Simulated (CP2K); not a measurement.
**A workflow on BHF (SMILES [BH]F)**

Aim: a structure relaxation (GFN2-xTB), then the harmonic vibrations of BHF. 

The calculation is run with CP2K 2026.2.

2 further runs of the same task are left out: 2 set aside as unsound or not needed.

### Step 1. Starting point

BHF has 3 atoms, charge 0, and is taken as a doublet. As SMILES, `[BH]F`. All atoms were displaced at random from a relaxed shape. The run starts from this shape.

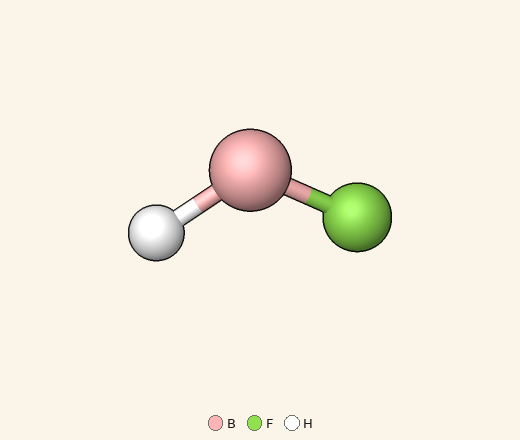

The structure, seen from a chosen angle (boron pink, fluorine green, hydrogen white).

### Step 2. A geometry optimisation at GFN2-xTB (run 1)

File qs.inp:

```
&GLOBAL
  PROJECT qs
  RUN_TYPE GEO_OPT
  PRINT_LEVEL LOW
&END GLOBAL

&MOTION
  &GEO_OPT
    OPTIMIZER LBFGS
    MAX_ITER 100
    MAX_FORCE 1.0E-04
    RMS_FORCE 6.7E-05
  &END GEO_OPT
  &PRINT
    &TRAJECTORY
      &EACH
        GEO_OPT 1
      &END EACH
    &END TRAJECTORY
    &FORCES ON
      &EACH
        GEO_OPT 1
      &END EACH
    &END FORCES
    &RESTART OFF
    &END RESTART
    &RESTART_HISTORY OFF
    &END RESTART_HISTORY
  &END PRINT
&END MOTION

&FORCE_EVAL
  METHOD Quickstep
  &DFT
    CHARGE 0
    MULTIPLICITY 2
    UKS T
    &QS
      METHOD XTB
      EPS_DEFAULT 1.0E-10
      &XTB
        GFN_TYPE TBLITE
        &TBLITE
          METHOD GFN2
        &END TBLITE
        CHECK_ATOMIC_CHARGES F
      &END XTB
    &END QS
    &POISSON
      PERIODIC NONE
      POISSON_SOLVER ANALYTIC
    &END POISSON
    &SCF
      SCF_GUESS ATOMIC
      EPS_SCF 1.0E-07
      MAX_SCF 150
      ADDED_MOS 2
      &DIAGONALIZATION
        ALGORITHM STANDARD
      &END DIAGONALIZATION
      &MIXING
        METHOD DIRECT_P_MIXING
        ALPHA 0.4
      &END MIXING
      &SMEAR ON
        METHOD FERMI_DIRAC
        ELECTRONIC_TEMPERATURE [K] 300
      &END SMEAR
    &END SCF
    &PRINT
      &MOMENTS
        PERIODIC F
        REFERENCE COM
        MAX_MOMENT 1
      &END MOMENTS
      &MULLIKEN OFF
      &END MULLIKEN
      &HIRSHFELD OFF
      &END HIRSHFELD
    &END PRINT
  &END DFT
  &SUBSYS
    &CELL
      ABC [angstrom] 17 17.8 16.7
      PERIODIC NONE
    &END CELL
    &COORD
      B     -0.324293     0.179458    -0.167977
      F      0.634204     0.837815     0.408822
      H     -0.238366    -1.008037    -0.249857
    &END COORD
    &TOPOLOGY
      &CENTER_COORDINATES
      &END CENTER_COORDINATES
    &END TOPOLOGY
  &END SUBSYS
&END FORCE_EVAL
```

On the command line:

```sh
$ OMP_NUM_THREADS=1 cp2k.psmp -i qs.inp > qs.out 2>&1
```

The program printed:

```text
CP2K| version string:                                       CP2K version 2026.2
 CP2K| Input file name                                                    qs.inp

 GLOBAL| Basis set file name                                           BASIS_SET
 GLOBAL| Potential file name                                           POTENTIAL
 GLOBAL| Coordinate file name                                      __STD_INPUT__
 GLOBAL| Method name                                                        CP2K
 GLOBAL| Project name                                                         qs
 GLOBAL| Run type                                                        GEO_OPT
 GLOBAL| FFT library                                                       FFTW3
 GLOBAL| Diagonalization library                                       ScaLAPACK
 GLOBAL| Global print level                                                  LOW
 GLOBAL| Total number of message passing processes                             1
 GLOBAL| Number of threads for this process                                    1
 GLOBAL| CPU model name                          AMD EPYC 9R45 96-Core Processor

 GENERATE|  Preliminary Number of Bonds generated:                             0
 GENERATE|  Achieved consistency in connectivity generation.

                  #####   #####        #     #   #     #       #
                 #     # #     #      #    ##### #     #   # #####  ####
                 #     # #           #       #   ###   #       #   #    #
                 #     #  #####     #        #   #  #  #   #   #   ######
                 #   # #       #   #         #   #   # #   #   #   #
                 #    #  #     #  #          #   #  #  # # #   #    #   #
                  #### #  #####  #           #   ###   ##  #   #     ###

                                   GFN2-xTB
                                 Version 0.0

 TOTAL NUMBERS AND MAXIMUM NUMBERS

  Total number of            - Atomic kinds:                                   3
                             - Atoms:                                          3
                             - Shell sets:                                     5
                             - Shells:                                         5
                             - Primitive Cartesian functions:                 19
                             - Cartesian basis functions:                      9
                             - Spherical basis functions:                      9

  Maximum angular momentum of the orbital basis functions:                     1

 SCF PARAMETERS         Density guess:                                    ATOMIC
                        --------------------------------------------------------
                        max_scf:                                             150
                        max_scf_history:                                       0
                        max_diis:                                              4
                        --------------------------------------------------------
                        eps_scf:                                        1.00E-07
                        eps_scf_history:                                0.00E+00
                        eps_diis:                                       1.00E-01
                        eps_eigval:                                     1.00E-05
                        --------------------------------------------------------
                        level_shift [a.u.]:                             0.000000
                        added MOs                                         3    2
                        --------------------------------------------------------
                        Mixing method:                           DIRECT_P_MIXING
                        --------------------------------------------------------
                        Smear method:                                FERMI_DIRAC
                        Electronic temperature [K]:                        300.0
                        Electronic temperature [a.u.]:                  9.50E-04
                        Accuracy threshold:                             1.00E-10
                        --------------------------------------------------------
                        No outer SCF

 *******************************************************************************
 ***                     STARTING GEOMETRY OPTIMIZATION                      ***
 ***                                 L-BFGS                                  ***
 *******************************************************************************

 L-BFGS| RUNNING THE L-BFGS-B CODE
 L-BFGS| Machine precision = 2.220D-16

 L-BFGS| N =            9    M =            5
 L-BFGS| This problem is unconstrained.

 L-BFGS| At X0         0 variables are exactly at the bounds

 --------------------------
 OPTIMIZATION STEP:      1
 --------------------------

 Extrapolation method: initial_guess

 Spin 1

 Number of electrons:                                                          6
 Number of occupied orbitals:                                                  7
 Number of molecular orbitals:                                                 9

 Spin 2

 Number of electrons:                                                          5
 Number of occupied orbitals:                                                  5
 Number of molecular orbitals:                                                 7

 Number of orbital functions:                                                  9
 Number of independent orbital functions:                                      9

 SCF WAVEFUNCTION OPTIMIZATION

  Step     Update method      Time    Convergence         Total energy    Change
[... 22 lines left out ...]
  Self-consistent dispersion energy:                           -0.00046866847268
[... 6 lines left out ...]
  Total energy (extrapolated to T->0):                         -6.42599602190565
[... 5 lines left out ...]
 TB_DIPOLE| Derivative [a.u.]       0.00000000       0.00000000       0.00000000
[... 47 lines left out ...]
  Electrostatic energy:                                         0.04208655825487
[... 6 lines left out ...]
  Total energy:                                                -6.07939769604358
[... 5 lines left out ...]
 TB_DIPOLE| Moment [Debye]         -2.42770022      -1.90243724      -1.48610614
[... 42 lines left out ...]
  Repulsive potential energy:                                   0.02661201046154
[... 5 lines left out ...]
  Fermi energy:                                                -0.31021746231726
[... 6 lines left out ...]
 TB_DIPOLE| Moment [a.u.]          -0.42894679      -0.11184158      -0.23854004
[... 17 lines left out ...]
 OPT| Maximum step size is converged                                          NO
[... 10 lines left out ...]
 OPT| Convergence limit for RMS gradient                            0.0000670000
[... 42 lines left out ...]
  Repulsive potential energy:                                   0.02740736782173
[... 5 lines left out ...]
  Fermi energy:                                                -0.30909889649280
[... 6 lines left out ...]
 TB_DIPOLE| Moment [a.u.]          -0.42403473      -0.10663861      -0.23538807
[... 17 lines left out ...]
 OPT| Maximum step size is converged                                          NO
[... 10 lines left out ...]
 OPT| Convergence limit for RMS gradient                            0.0000670000
[... 42 lines left out ...]
  Repulsive potential energy:                                   0.02800499936912
[... 5 lines left out ...]
  Fermi energy:                                                -0.30857803531822
[... 6 lines left out ...]
 TB_DIPOLE| Moment [a.u.]          -0.42240424      -0.10517957      -0.23437054
[... 17 lines left out ...]
 OPT| Maximum step size is converged                                          NO
[... 10 lines left out ...]
 OPT| Convergence limit for RMS gradient                            0.0000670000
[... 40 lines left out ...]
  Repulsive potential energy:                                   0.02821675510338
[... 5 lines left out ...]
  Fermi energy:                                                -0.30866867555875
[... 6 lines left out ...]
 TB_DIPOLE| Moment [a.u.]          -0.42309270      -0.10450529      -0.23466189
[... 17 lines left out ...]
 OPT| Maximum step size is converged                                          NO
[... 10 lines left out ...]
 OPT| Convergence limit for RMS gradient                            0.0000670000
[... 42 lines left out ...]
  Repulsive potential energy:                                   0.02818065138520
[... 5 lines left out ...]
  Fermi energy:                                                -0.30935044039323
[... 6 lines left out ...]
 TB_DIPOLE| Moment [a.u.]          -0.42554408      -0.10124896      -0.23560764
[... 17 lines left out ...]
 OPT| Maximum step size is converged                                          NO
[... 10 lines left out ...]
 OPT| Convergence limit for RMS gradient                            0.0000670000
[... 41 lines left out ...]
  Repulsive potential energy:                                   0.02807326187446
[... 5 lines left out ...]
  Fermi energy:                                                -0.30965191286498
[... 6 lines left out ...]
 TB_DIPOLE| Moment [a.u.]          -0.42722723      -0.10322394      -0.23670828
[... 17 lines left out ...]
 OPT| Maximum step size is converged                                         YES
[... 10 lines left out ...]
 OPT| Convergence limit for RMS gradient                            0.0000670000
[... 40 lines left out ...]
  Repulsive potential energy:                                   0.02808100808823
[... 5 lines left out ...]
  Fermi energy:                                                -0.30955501698697
[... 1 line left out ...]
  Total energy:                                                -6.42628624243595
  Total energy (extrapolated to T->0):                         -6.42628624231467

 TB_DIPOLE| Dipole type                                             non-periodic
 TB_DIPOLE| Ref. Point [Bohr]      16.27646627      18.00006589      15.97587163
 TB_DIPOLE| Moment [a.u.]          -0.42655232      -0.10222345      -0.23624460
 TB_DIPOLE| Moment [Debye]         -1.08418774      -0.25982607      -0.60047381
 TB_DIPOLE| Derivative [a.u.]       0.00000000       0.00000000       0.00000000

 ENERGY| Total FORCE_EVAL ( QS ) energy [hartree]             -6.426286242435952

 L-BFGS| At iterate    7    f= -6.42629D+00    |proj g|=  3.95540D-05

 OPT| **************************************************************************
 OPT| Step number                                                              7
 OPT| Optimization method                                                  LBFGS
 OPT| Total energy [hartree]                                       -6.4262862424
 OPT| Effective energy change [hartree]                            -0.0000005671
 OPT| Decrease in energy                                                     YES
 OPT| Used time [s]                                                        0.020
 OPT|
 OPT| Maximum step size                                             0.0009056458
 OPT| Convergence limit for maximum step size                       0.0030000000
 OPT| Maximum step size is converged                                         YES
 OPT|
 OPT| RMS step size                                                 0.0004677504
 OPT| Convergence limit for RMS step size                           0.0015000000
 OPT| RMS step size is converged                                             YES
 OPT|
 OPT| Maximum gradient                                              0.0000395540
 OPT| Convergence limit for maximum gradient                        0.0001000000
 OPT| Maximum gradient is converged                                          YES
 OPT|
 OPT| RMS gradient                                                  0.0000208458
 OPT| Convergence limit for RMS gradient                            0.0000670000
 OPT| RMS gradient is converged                                              YES
 OPT| **************************************************************************
 OPT| Estimated peak process memory after this step [MiB]                    190

 *******************************************************************************
 ***                    GEOMETRY OPTIMIZATION COMPLETED                      ***
 *******************************************************************************

 write_final_structure: Optimization converged, writing XYZ file gladly:
  qs-FINAL-1_7.xyz

 write_final_structure: Optimization converged, writing CIF file gladly:
  qs-FINAL-1_7.cif

 write_final_structure: Done!

                    Reevaluating energy at the minimum

 Extrapolation method: ASPC

 Spin 1

 Number of electrons:                                                          6
 Number of occupied orbitals:                                                  6
 Number of molecular orbitals:                                                 9

 Spin 2

 Number of electrons:                                                          5
 Number of occupied orbitals:                                                  6
 Number of molecular orbitals:                                                 7

 Number of orbital functions:                                                  9
 Number of independent orbital functions:                                      9

 SCF WAVEFUNCTION OPTIMIZATION

  Step     Update method      Time    Convergence         Total energy    Change
  ------------------------------------------------------------------------------
     1 TBLite/Diag 0.40E+00    0.0     0.00086212        -6.4262862424 -6.43E+00
     2 TBLite/Diag 0.40E+00    0.0     0.00000002        -6.4262862424 -5.33E-15

  *** SCF run converged in     2 steps ***

  Core Hamiltonian energy:                                     -6.46516941575315
  Repulsive potential energy:                                   0.02808100808823
  Electrostatic energy:                                         0.02162592220007
  Self-consistent dispersion energy:                           -0.00046567644405
  Non-self consistent dispersion energy:                       -0.00000000000548
  Correction for halogen bonding:                               0.00000000000000
  Electronic entropic energy:                                  -0.00000000024257
  Fermi energy:                                                -0.30955501657178

  Total energy:                                                -6.42628624243595
  Total energy (extrapolated to T->0):                         -6.42628624231467

 TB_DIPOLE| Dipole type                                             non-periodic
 TB_DIPOLE| Ref. Point [Bohr]      16.27646627      18.00006589      15.97587163
 TB_DIPOLE| Moment [a.u.]          -0.42655228      -0.10222343      -0.23624458
 TB_DIPOLE| Moment [Debye]         -1.08418766      -0.25982601      -0.60047376
 TB_DIPOLE| Derivative [a.u.]       0.00000000       0.00000000       0.00000000

 ENERGY| Total FORCE_EVAL ( QS ) energy [hartree]             -6.426286242435953

 MEMORY| Estimated peak process memory [MiB]                                 190

 -------------------------------------------------------------------------------
 -                                                                             -
 -                                T I M I N G                                  -
 -                                                                             -
 -------------------------------------------------------------------------------
 SUBROUTINE                       CALLS  ASD         SELF TIME        TOTAL TIME
                                MAXIMUM       AVERAGE  MAXIMUM  AVERAGE  MAXIMUM
 CP2K                                 1  1.0    0.003    0.003    0.237    0.237
 cp_geo_opt                           1  2.0    0.000    0.000    0.230    0.230
 geoopt_lbfgs                         1  3.0    0.000    0.000    0.230    0.230
 cp_eval_at                          10  4.9    0.001    0.001    0.227    0.227
 cp_opt_gopt_step                     7  4.0    0.001    0.001    0.220    0.220
 qs_energies                         10  6.8    0.000    0.000    0.219    0.219
 qs_forces                            9  6.0    0.001    0.001    0.217    0.217
 scf_env_do_scf                      10  7.8    0.000    0.000    0.166    0.166
 scf_env_do_scf_inner_loop           95  9.0    0.009    0.009    0.166    0.166
 qs_scf_new_mos                      95 10.0    0.001    0.001    0.135    0.135
 cp_dbcsr_plus_fm_fm_t              228 11.8    0.001    0.001    0.097    0.097
 calculate_dm_sparse                210 10.9    0.000    0.000    0.090    0.090
 dbcsr_multiply_generic             298 12.9    0.005    0.005    0.087    0.087
 make_m2s                           596 13.9    0.003    0.003    0.050    0.050
 init_scf_run                        10  7.8    0.000    0.000    0.038    0.038
 -------------------------------------------------------------------------------

 -------------------------------------------------------------------------------
```

It took 1.1 s on 1 thread of AMD EPYC 9R45 (Zen 5), shared host; peak memory 0.19 GiB.

Step by step:

| step | energy from the first frame kept (eV) | largest force (eV/Å) |
| --- | --- | --- |
| 1 | 0.0000 | 0.3382 |
| 2 | -0.0012 | 0.1276 |
| 3 | -0.0016 | 0.0690 |
| 4 | -0.0018 | 0.0759 |
| 5 | -0.0021 | 0.0424 |
| 6 | -0.0021 | 0.0351 |
| 7 | -0.0021 | 0.0020 |
| 8 | -0.0021 | 0.0020 |

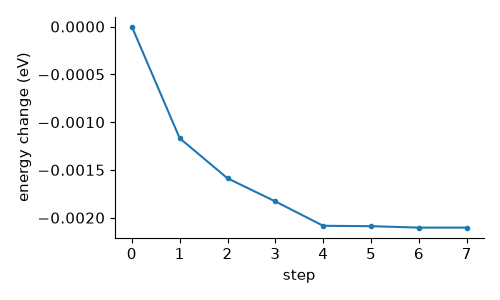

Energy along the run.

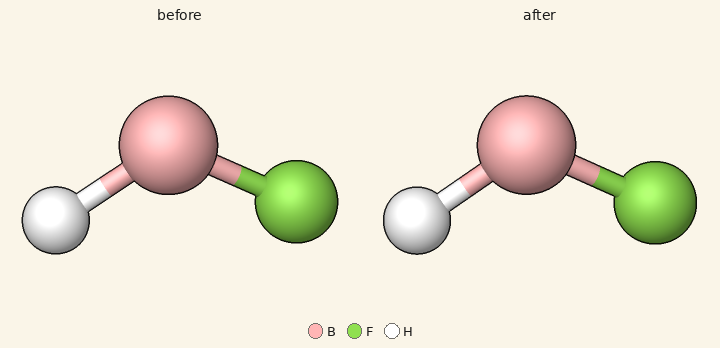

Before and after, at one scale.

After the run. Bond lengths: B1–F2 1.310 Å, B1–H3 1.174 Å. Angles: F2–B1–H3 117.5°.

[end of part 1 of 2]
